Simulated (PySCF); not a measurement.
**C$_{4}$H$_{8}$O$_{3}$Si: density, localisation and related maps**

```tsv
atom	x (Å)	y (Å)	z (Å)
C	2.5033	0.2239	0.3656
O	1.8679	-0.6514	-0.5266
C	0.7231	-0.0980	-1.1417
Si	-0.7297	0.2231	0.0496
O	-0.4075	1.5580	0.9171
C	-1.7987	-1.1898	0.7086
C	-2.7339	-0.7427	-0.1298
O	-2.2400	0.3777	-0.7588
H	2.8351	1.1354	-0.1470
H	1.8410	0.5108	1.1882
H	3.3676	-0.3094	0.7563
H	0.4303	-0.8234	-1.9020
H	0.9948	0.8346	-1.6558
H	-1.1197	2.0631	1.3083
H	-1.8105	-2.0503	1.3452
H	-3.7306	-1.0528	-0.3886
```

Geometry: GFN2-xTB.

The calculation used PySCF, B3LYP/def2-SVPD, SCF density, gas phase.

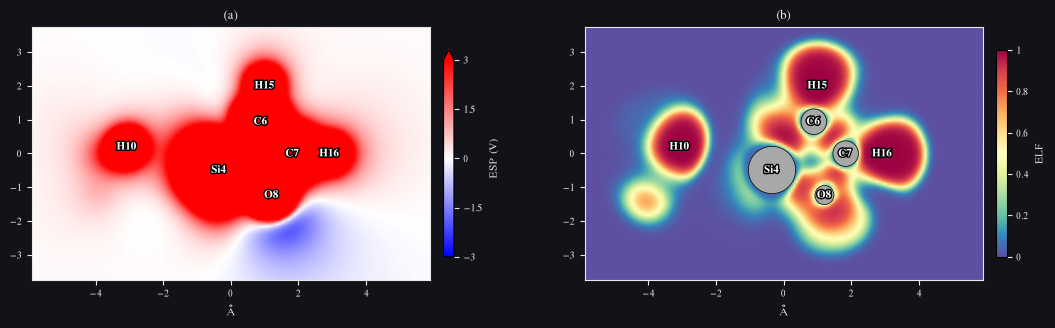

Figure 1. (a) electrostatic potential; (b) electron localisation function on the plane of atoms O8, C7 and H16. Grey discs cover the atomic cores in the ELF map.

Question: What do the fields say about this system?

Answer: The plane passes through Si, C, O and H nuclei. C–C (1.33 Å): the ELF peaks at about 0.90 between the atoms; a multiple bond. C–O (1.38 Å): the ELF peaks at about 0.90 between the atoms; a polar covalent bond. C–Si (1.89 Å): the ELF peaks at about 0.90 between the atoms, as expected for a shared electron pair. Si–O (1.72 Å): the ELF peaks at about 0.90 between the atoms; a polar covalent bond. C–H (1.07 Å): the ELF climbs to about 1 towards the hydrogen, as it does in any bond to H (a covalent bond by its length). The ELF also peaks beside O8, away from the bonds: lone-pair regions. In this plane, outside the dense part of the molecule, the potential is most negative (−1.9 V) near O8.

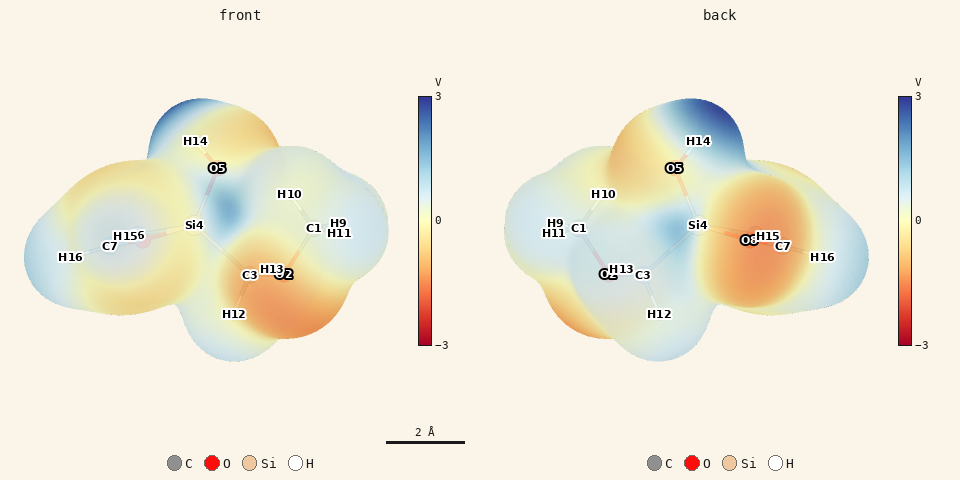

Figure 2. The molecular electrostatic potential painted on the density surface at 0.002 e/bohr³, seen from the front and from behind; red is negative and blue positive.

Question: Describe the electrostatic potential map.

Answer: The most negative region (about −1.4 V) lies over O2 and O8, the most positive (about +2.7 V) over H14.

Question: How polar is the molecule by this calculation?

Answer: Its dipole moment is 1.34 D.

Run time: the TDDFT B3LYP/def2-SVPD run behind this (16 atoms in its input) took 1.7 min of wall time on one thread of Arm Neoverse N1, with a peak memory of 0.94 GiB. The host was shared with other jobs.
